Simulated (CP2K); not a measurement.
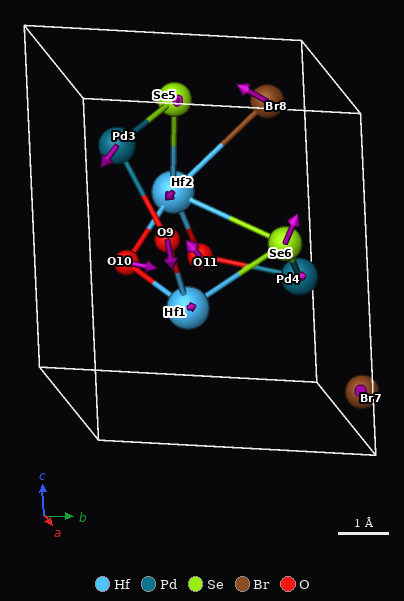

A relaxation of crystalline Hf₂Pd₂Se₂Br₂O₃ (a generated structure, set up in P1). The starting structure is drawn; purple arrows show the displacements (the part carried along by the change of the cell is left out), magnified 20 times.

The picture is a ball-and-stick view of the cell of the calculation, seen slightly off an axis.

The run lets cell and atoms move.

The calculation used CP2K, Kohn-Sham DFT of a periodic cell, PBE, GTH-PBE with UZH-DZVP basis.

The input:
```
&GLOBAL
  PROJECT hf2pd2se2br2o3_vcrelax
  RUN_TYPE CELL_OPT
  PRINT_LEVEL LOW
&END GLOBAL
&FORCE_EVAL
  METHOD QS
  STRESS_TENSOR ANALYTICAL
  &DFT
    BASIS_SET_FILE_NAME BASIS_MOLOPT_UZH
    POTENTIAL_FILE_NAME POTENTIAL_UZH
    &MGRID
      CUTOFF 600
      REL_CUTOFF 60
      NGRIDS 4
    &END MGRID
    &QS
      METHOD GPW
      EPS_DEFAULT 1.0E-9
      EXTRAPOLATION USE_PREV_P
    &END QS
    &KPOINTS
      SCHEME MONKHORST-PACK 4 4 3
      GAMMA_CENTERED T
    &END KPOINTS
    &SCF
      SCF_GUESS ATOMIC
      EPS_SCF 1.0E-6
      MAX_SCF 100
      ADDED_MOS 40
      CHOLESKY OFF
      EPS_EIGVAL 1.0E-7
      &DIAGONALIZATION ON
        ALGORITHM STANDARD
      &END DIAGONALIZATION
      &MIXING ON
        METHOD BROYDEN_MIXING
        ALPHA 0.4
        BETA 1.5
        NBUFFER 8
      &END MIXING
      &SMEAR ON
        METHOD FERMI_DIRAC
        ELECTRONIC_TEMPERATURE 580.23
      &END SMEAR
    &END SCF
    &XC
      &XC_FUNCTIONAL
        &GGA_X_PBE
        &END GGA_X_PBE
        &GGA_C_PBE
        &END GGA_C_PBE
      &END XC_FUNCTIONAL
    &END XC
    &PRINT
      &KPOINTS ON
      &END KPOINTS
      &MULLIKEN ON
        &EACH
          CELL_OPT 0
        &END EACH
        ADD_LAST NUMERIC
      &END MULLIKEN
      &MO ON
        ENERGIES T
        OCCUPATION_NUMBERS T
        &EACH
          QS_SCF 0
          CELL_OPT 0
        &END EACH
        ADD_LAST NUMERIC
      &END MO
    &END PRINT
  &END DFT
  &SUBSYS
    &CELL
      A 5.7606928452 0.0000000000 0.0000000000
      B -0.5224826828 5.8471901151 0.0000000000
      C -1.4884463787 -0.8866333670 6.6503693678
      PERIODIC XYZ
    &END CELL
    &COORD
      SCALED
      Hf  0.7454000000 0.3960200000 0.3498900000
      Hf  0.2876300000 0.4532200000 0.5940100000
      Pd  0.9085400000 0.1329400000 0.8484900000
      Pd  0.2524900000 0.9032300000 0.3587400000
      Se  0.6346900000 0.4035500000 0.9371600000
      Se  0.6259700000 0.7817400000 0.5302300000
      Br  0.8527300000 0.9908900000 0.1535500000
      Br  0.2252600000 0.8208400000 0.8622300000
      O   0.9604000000 0.2892500000 0.5902600000
      O   0.4323300000 0.2452400000 0.4086400000
      O   0.0745700000 0.5830800000 0.3668200000
    &END COORD
    &KIND Hf
      BASIS_SET DZVP-MOLOPT-PBE-GTH-q12
      POTENTIAL GTH-PBE-q12
    &END KIND
    &KIND Pd
      BASIS_SET DZVP-MOLOPT-PBE-GTH-q18
      POTENTIAL GTH-PBE-q18
    &END KIND
    &KIND Se
      BASIS_SET DZVP-MOLOPT-PBE-GTH-q6
      POTENTIAL GTH-PBE-q6
    &END KIND
    &KIND Br
      BASIS_SET DZVP-MOLOPT-PBE-GTH-q7
      POTENTIAL GTH-PBE-q7
    &END KIND
    &KIND O
      BASIS_SET DZVP-MOLOPT-PBE-GTH-q6
      POTENTIAL GTH-PBE-q6
    &END KIND
    &PRINT
      &ATOMIC_COORDINATES ON
      &END ATOMIC_COORDINATES
      &CELL ON
      &END CELL
    &END PRINT
  &END SUBSYS
  &PRINT
    &FORCES ON
    &END FORCES
    &STRESS_TENSOR ON
    &END STRESS_TENSOR
  &END PRINT
&END FORCE_EVAL
&MOTION
  &CELL_OPT
    OPTIMIZER BFGS
    MAX_ITER 40
    MAX_FORCE [eV*angstrom^-1] 0.02
    RMS_FORCE [eV*angstrom^-1] 0.02
    MAX_DR 1.0E-2
    RMS_DR 1.0E-2
    EXTERNAL_PRESSURE [bar] 0.0
    PRESSURE_TOLERANCE [bar] 300
    KEEP_SPACE_GROUP T
  &END CELL_OPT
  &PRINT
    &TRAJECTORY ON
    &END TRAJECTORY
    &CELL ON
    &END CELL
    &FORCES ON
    &END FORCES
    &STRESS ON
    &END STRESS
    &RESTART OFF
    &END RESTART
    &RESTART_HISTORY OFF
    &END RESTART_HISTORY
  &END PRINT
&END MOTION
```

Run as
```bash
OMP_NUM_THREADS=1 mpirun -n 6 cp2k.psmp -i hf2pd2se2br2o3_vcrelax.inp -o hf2pd2se2br2o3_vcrelax.out
```

### Describe the change and its energy.

Br8 moves most relative to the cell: 0.040 Å roughly along [0 −3 1]. Largest moves by element: Br 0.040 Å, Se 0.037 Å, O 0.034 Å, Pd 0.030 Å, Hf 0.014 Å. The volume changes by −0.1 %, with a 5.761 → 5.742 Å (−0.3 %), b 5.870 → 5.886 Å (+0.3 %), c 6.872 → 6.886 Å (+0.2 %), α 96.3° → 96.9°, γ 95.1° → 95.3°. Near-neighbour distances that change, for instance: Pd3–Se6 2.926 → 2.845 Å, Pd3–Br8 2.693 → 2.725 Å, Pd3–Br7 2.412 → 2.443 Å, Hf1–Hf2 3.179 → 3.148 Å. The space group stays P1 (No. 1). After 26 geometry steps the energy has fallen by 3.3 meV per atom. Largest force component: 0.49 eV/Å at the start, 0.016 eV/Å at the end.

Timing: the PBE cell relaxation behind this (11 atoms in its input) needed 7.3 min of wall time on 6 MPI ranks of Arm Neoverse V1. The host was shared with other jobs.
